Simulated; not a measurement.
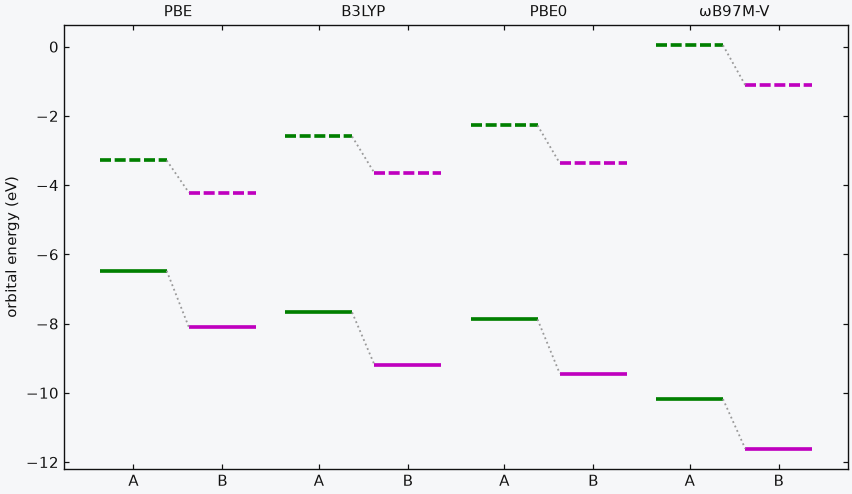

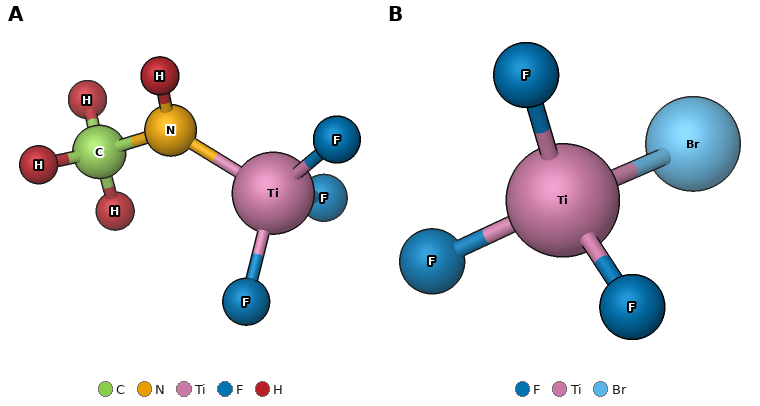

One change: A, CH₄F₃NTi (SMILES C[NH][Ti]([F])([F])[F]), becomes B, TiBrF₃ (SMILES [F][Ti]([F])([F])[Br]). CH₄N (bound through N) on Ti is replaced by Br. HOMO (solid) and LUMO (dashed) computed in def2-TZVPP at PBE0-D4/def2-TZVP geometries, both minima by their frequencies, gas phase. Empty levels above zero depend strongly on the basis.

> What does the change do to HOMO and LUMO?

PBE: the HOMO falls by 1.63 eV, the LUMO falls by 0.93 eV, and the separation goes from 3.19 to 3.89 eV. B3LYP: the HOMO falls by 1.51 eV, the LUMO falls by 1.05 eV, and the separation goes from 5.08 to 5.54 eV. PBE0: the HOMO falls by 1.56 eV, the LUMO falls by 1.09 eV, and the separation goes from 5.61 to 6.08 eV. ωB97M-V: the HOMO falls by 1.43 eV, the LUMO falls by 1.15 eV, and the separation goes from 10.22 to 10.50 eV.

> Do the functionals agree on the effect?

They agree on the direction for both levels; the HOMO shift lies between −1.63 and −1.43 eV and the LUMO shift between −1.15 and −0.93 eV, while the separations themselves differ by up to 7.0 eV between functionals.
